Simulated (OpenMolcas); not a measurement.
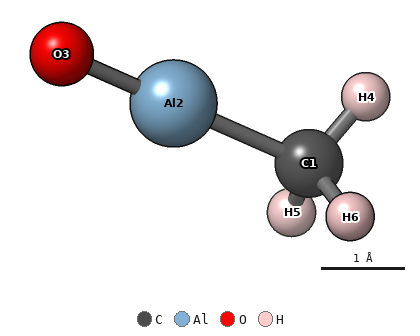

Figure 1. The structure (ball-and-stick view, seen at a tilt; atoms are numbered from 1 in the order of the input). Sticks mark near contacts. Bond lengths as drawn: Al–C 1.93 Å, Al–O 1.60 Å and C–H 1.09 Å.

# CH3AlO: excited-state calculation (part 1 of 2)

CH3AlO, SMILES [CH3][Al]=[O], computed with RASSCF/6-31G (OpenMolcas 26.06).

The geometry comes from this level: PBE0-D4/def2-TZVP.

**The program's output**
```
--- Start Module: gateway ---

                                              &GATEWAY

                       available to each process: 1.9 GB of memory, 1 thread

++    Symmetry information:
      ---------------------

                    Character Table for C1

                             E
                    a        1  x, y, xy, Rz, z, xz, Ry, yz, Rx, I
--

++    Basis set information:
      ----------------------

      Basis set label: C.6-31G.........

      Electronic valence basis set:
      ------------------
      Associated Effective Charge   6.000000 au
      Associated Actual Charge      6.000000 au
      Nuclear Model: Point charge

      Shell  nPrim  nBasis  Cartesian Spherical Contaminant
         s      10       3        X
         p       4       2        X

      Basis set label: AL.6-31G.........

      Electronic valence basis set:
      ------------------
      Associated Effective Charge  13.000000 au
      Associated Actual Charge     13.000000 au
      Nuclear Model: Point charge

      Shell  nPrim  nBasis  Cartesian Spherical Contaminant
         s      16       4        X
         p      10       3        X

      Basis set label: O.6-31G.........

      Electronic valence basis set:
      ------------------
      Associated Effective Charge   8.000000 au
      Associated Actual Charge      8.000000 au
      Nuclear Model: Point charge

      Shell  nPrim  nBasis  Cartesian Spherical Contaminant
         s      10       3        X
         p       4       2        X

      Basis set label: H.6-31G.........

      Electronic valence basis set:
      ------------------
      Associated Effective Charge   1.000000 au
      Associated Actual Charge      1.000000 au
      Nuclear Model: Point charge

      Shell  nPrim  nBasis  Cartesian Spherical Contaminant
         s       4       2        X
--

++    Molecular structure info:
      -------------------------

                    ************************************************
                    **** Cartesian Coordinates / bohr, angstrom ****
                    ************************************************

     Center  Label                x              y              z                     x              y              z
        1      C1              -0.779512       0.941462      -0.596020             -0.412500       0.498200      -0.315400
        2      AL2              1.316572      -1.590016       1.006279              0.696700      -0.841400       0.532500
        3      O3               3.045672      -3.677974       2.328332              1.611700      -1.946300       1.232100
        4      H4               0.123210       2.795094      -0.498699              0.065200       1.479100      -0.263900
        5      H5              -2.614625       1.059947       0.341662             -1.383600       0.560900       0.180800
        6      H6              -1.091128       0.471298      -2.581555             -0.577400       0.249400      -1.366100

                    ***************************************
                    *    InterNuclear Distances / bohr    *
                    ***************************************

               1 C1            2 AL2           3 O3            4 H4            5 H5            6 H6
    1 C1       0.000000
    2 AL2      3.656406        0.000000
    3 O3       6.672559        3.016153        0.000000
    4 H4       2.064057        4.787302        7.644180        0.000000
    5 H5       2.064201        4.787309        7.644195        3.348534        0.000000
    6 H6       2.064100        4.787336        7.644380        3.348572        3.348545        0.000000

                    *******************************************
                    *    InterNuclear Distances / angstrom    *
                    *******************************************

               1 C1            2 AL2           3 O3            4 H4            5 H5            6 H6
    1 C1       0.000000
    2 AL2      1.934887        0.000000
    3 O3       3.530966        1.596079        0.000000
    4 H4       1.092252        2.533331        4.045126        0.000000
    5 H5       1.092328        2.533335        4.045134        1.771968        0.000000
    6 H6       1.092275        2.533349        4.045232        1.771988        1.771974        0.000000

                    **************************************
                    *    Valence Bond Angles / degree    *
                    **************************************
                          Atom centers                 Phi
                      4 H4       1 C1       5 H5       108.41
                      4 H4       1 C1       6 H6       108.42
                      5 H5       1 C1       6 H6       108.41
--

            Nuclear Potential Energy             83.90955316 au

--- Stop Module: gateway /rc=_RC_ALL_IS_WELL_ ---

--- Start Module: seward ---

                                              &SEWARD

                       available to each process: 1.9 GB of memory, 1 thread

               SEWARD will generate:
                  Multipole Moment integrals up to order  2
                  Kinetic Energy integrals
                  Nuclear Attraction integrals (point charge)
                  One-Electron Hamiltonian integrals
                  Velocity integrals
                  Orbital angular momentum around (  1.2289  -1.4840   0.9393 )
                  Velocity quadrupole around (  1.2289  -1.4840   0.9393 )
                  RI decomposed two-electron repulsion integrals stored Cholesky style
                   - acCD auxiliary basis
                   - CD Threshold:   1.00E-04

                   Integrals are discarded if absolute value <: 1.00E-14
                   Integral cutoff threshold is set to       <: 1.00E-16

            Nuclear Potential Energy             83.90955316 au

      Basis set specifications :
      Symmetry species         a
      Basis functions           37

--- Stop Module: seward /rc=_RC_ALL_IS_WELL_ ---

--- Start Module: rasscf ---

                                              &RASSCF

                       available to each process: 1.9 GB of memory, 1 thread

      Header of the ONEINT file:
      --------------------------

      OrdInt status: non-squared

      Cartesian coordinates in angstrom:
      -----------------------------------------------------
      No.  Label        X            Y            Z
      -----------------------------------------------------
       1   C1        -0.41250000   0.49820000  -0.31540000
       2   AL2        0.69670000  -0.84140000   0.53250000
       3   O3         1.61170000  -1.94630000   1.23210000
       4   H4         0.06520000   1.47910000  -0.26390000
       5   H5        -1.38360000   0.56090000   0.18080000
       6   H6        -0.57740000   0.24940000  -1.36610000
      -----------------------------------------------------
      Nuclear repulsion energy =   83.90955316

++    Wave function specifications:
      -----------------------------

      Number of closed shell electrons          26
      Number of electrons in active shells       4
      Max number of holes in RAS1 space          1
      Max nr of electrons in RAS3 space          1
      Number of inactive orbitals               13
      Number of active orbitals                  5
      Number of secondary orbitals              19
      Spin quantum number                      0.0
      State symmetry                             1
--

++    Orbital specifications:
      -----------------------

      Symmetry species                           1
                                                 a
      Frozen orbitals                            0
      Inactive orbitals                         13
      Active orbitals                            5
      RAS1 orbitals                              1
      RAS2 orbitals                              2
      RAS3 orbitals                              2
      Secondary orbitals                        19
      Deleted orbitals                           0
      Number of basis functions                 37
--

++    CI expansion specifications:
      ----------------------------

      Number of CSFs                            17
      Number of spin combinations               19
      Number of determinants                    36
      Number of root(s) required                 2
      Root chosen for geometry opt.              2
      CI roots used                              1     2
      weights                                0.500 0.500
      highest root included in the CI            2
      max. size of the explicit Hamiltonian     17
--

++    Optimization specifications:
      ----------------------------

      RASSCF algorithm: LK RI/DF
      Maximum number of macro iterations       200
      Maximum number of SX iterations          100
      Threshold for RASSCF energy            1.000E-08
      Threshold for max MO rotation          1.000E-01
      Threshold for max BLB element          1.000E-04
      Level shift parameter                  5.000E-01
      Make Quasi-Newton update
--

      The MO-coefficients are taken from the file:
      step2.RasOrb
      Title: RASSCF average (pseudo-natural) orbitals

      Total molecular charge    0.00

      ************************************************************************************************************************
      *                                            Wave function control section                                             *
      ************************************************************************************************************************

                                         RASSCF iterations: Energy and convergence statistics
                                         ----------------------------------------------------

          iter iter root      energy       change     param      element    value   shift minimum  type update hh:mm:ss
 Nr of preliminary CI iterations:   1
        1   1   14    0  -356.23916588    0.00E+00  -1.51E-01*  14  30 1 -3.06E-02*  0.21   0.00    SX    NO    0:00:00
        2   1    9    0  -356.24402032   -4.85E-03* -5.80E-02   15  17 1  3.04E-02*  0.23   0.00    SX    NO    0:00:00
        3   1    9    0  -356.24690184   -2.88E-03* -3.28E-02   15  17 1  3.52E-02*  0.24   0.00    SX    NO    0:00:00
        4   1   11    0  -356.25063607   -3.73E-03* -3.51E-02   15  17 1  3.81E-02*  0.24   0.00    SX    NO    0:00:00
        5   1   15    0  -356.25490178   -4.27E-03* -3.26E-01*  15  17 1  3.66E-02*  0.25   2.50    QN   YES    0:00:00
        6   1  101    0  -356.22524863    2.97E-02* -1.07E-01*   8  37 1 -1.31E-01*  0.37   0.37    LS   YES    0:00:00
        7   1   19    0  -356.25692527   -3.17E-02* -1.72E-01*  15  17 1 -6.06E-02*  0.44   2.21    QN   YES    0:00:00
        8   1   12    0  -356.25747753   -5.52E-04* -8.24E-02   14  18 1 -3.04E-02*  0.27   0.39    LS   YES    0:00:00
        9   1   11    0  -356.26408391   -6.61E-03* -2.37E-01*   8  37 1 -6.16E-02*  0.44   1.53    QN   YES    0:00:00
       10   1  101    0  -356.20294548    6.11E-02* -1.07E-01*  15  17 1 -1.39E-01*  0.39   0.07    LS   YES    0:00:00
       11   1   46    0  -356.24630220   -4.34E-02* -6.79E-02   15  17 1 -7.98E-02*  0.34   1.79    LS   YES    0:00:00
       12   1   11    0  -356.26069214   -1.44E-02*  4.30E-02   15  17 1 -4.25E-02*  0.44   2.50    QN   YES    0:00:00
       13   1   14    0  -356.26374430   -3.05E-03*  5.22E-02   15  17 1 -1.70E-02*  0.44   2.50    LS   YES    0:00:00
       14   1   12    0  -356.25996640    3.78E-03*  3.08E-02   14  18 1 -2.08E-02*  0.26   0.05    LS   YES    0:00:00
       15   1   15    0  -356.26298275   -3.02E-03*  9.25E-02    8  37 1 -4.70E-02*  0.44   1.83    QN   YES    0:00:00
       16   1   14    0  -356.25251809    1.05E-02*  7.34E-02   14  18 1 -3.67E-02*  0.23  -0.50    LS   YES    0:00:00
       17   1   17    0  -356.26156804   -9.05E-03*  2.27E-01*   8  37 1 -7.27E-02*  0.27   1.62    QN   YES    0:00:00
       18   1  101    0  -356.20811447    5.35E-02*  9.41E-02   15  17 1 -1.27E-01*  0.38   0.14    LS   YES    0:00:00
       19   1  101    0  -356.24874862   -4.06E-02* -1.09E-01*  15  17 1 -7.42E-02*  0.34   1.69    QN   YES    0:00:00
       20   1   12    0  -356.26470515   -1.60E-02* -4.22E-02   15  17 1 -2.01E-02*  0.44   1.46    LS   YES    0:00:00
       21   1   12    0  -356.26381017    8.95E-04* -2.04E-02   14  18 1 -1.78E-02*  0.44   0.25    LS   YES    0:00:00
       22   1   12    0  -356.26468597   -8.76E-04*  3.66E-02   12  22 1 -2.44E-02*  0.44   1.56    QN   YES    0:00:00
       23   1   14    0  -356.26495974   -2.74E-04* -9.72E-03    8  37 1 -2.15E-02*  0.44   0.80    QN   YES    0:00:00
       24   1   13    0  -356.26491773    4.20E-05* -4.34E-03    8  37 1 -1.73E-02*  0.44   0.21    SX   YES    0:00:00
       25   1   12    0  -356.26561693   -6.99E-04* -1.13E-02   12  22 1 -1.05E-02*  0.44   1.54    QN   YES    0:00:00
       26   1   12    0  -356.26636638   -7.49E-04* -6.29E-03    8  37 1  1.07E-02*  0.44   0.95    QN   YES    0:00:00
       27   1   11    0  -356.26641278   -4.64E-05* -9.23E-03   14  18 1 -9.54E-03*  0.44   2.50    LS   YES    0:00:00
       28   1   12    0  -356.26635689    5.59E-05* -5.50E-03   14  18 1 -9.70E-03*  0.44   0.14    QN   YES    0:00:00
       29   1   12    0  -356.26652741   -1.71E-04* -2.12E-02    8  37 1 -7.14E-03*  0.44   2.24    QN   YES    0:00:00
       30   1   11    0  -356.26627421    2.53E-04* -9.66E-03   12  35 1 -1.13E-02*  0.44   0.33    LS   YES    0:00:00
       31   1   11    0  -356.26658614   -3.12E-04* -4.27E-03   12  35 1 -4.83E-03*  0.44   1.45    LS   YES    0:00:00
       32   1   11    0  -356.26661913   -3.30E-05* -4.77E-03   14  18 1 -2.86E-03*  0.44   1.06    QN   YES    0:00:00
       33   1   11    0  -356.26665115   -3.20E-05* -7.01E-03   12  22 1  1.97E-03*  0.44   2.50    LS   YES    0:00:00
       34   1   11    0  -356.26665173   -5.86E-07* -3.72E-03   12  22 1  1.25E-03*  0.44   0.46    LS   YES    0:00:00
       35   1   11    0  -356.26665825   -6.52E-06*  1.65E-03    8  37 1 -2.22E-03*  0.44   1.03    QN   YES    0:00:00
       36   1   10    0  -356.26665894   -6.95E-07*  2.38E-03   12  22 1  8.44E-04*  0.44   0.49    QN   YES    0:00:00
       37   1   10    0  -356.26666209   -3.15E-06* -3.68E-04    8  37 1  1.49E-03*  0.44   0.77    QN   YES    0:00:00
       38   1   10    0  -356.26666331   -1.22E-06* -5.50E-04   14  18 1  2.67E-04*  0.44   2.50    LS   YES    0:00:00
       39   1   10    0  -356.26666253    7.83E-07* -2.90E-04    8  37 1 -1.32E-03*  0.44   0.25    LS   YES    0:00:00
       40   1    9    0  -356.26666333   -8.03E-07*  4.59E-04    8  37 1 -5.74E-04*  0.44   1.43    QN   YES    0:00:00
       41   1    9    0  -356.26666373   -4.01E-07*  6.87E-04   15  31 1  1.39E-04*  0.44   2.50    LS   YES    0:00:00
       42   1    9    0  -356.26666326    4.72E-07*  4.10E-04    8  37 1  6.34E-04*  0.44   0.14    LS   YES    0:00:00
       43   1    9    0  -356.26666370   -4.37E-07*  6.28E-04    8  37 1  3.44E-04*  0.44   1.54    QN   YES    0:00:00
       44   1    9    0  -356.26666390   -2.01E-07*  7.04E-04    8  37 1 -2.10E-04*  0.44   0.71    QN   YES    0:00:00
```

The OpenMolcas run behind this (6 atoms in its input) took 6.9 s of wall time on one thread of AMD EPYC 7R43 (Zen 3). The command was `pymolcas step4.input > step4.log`. The host was shared with other jobs, which can slow a run.
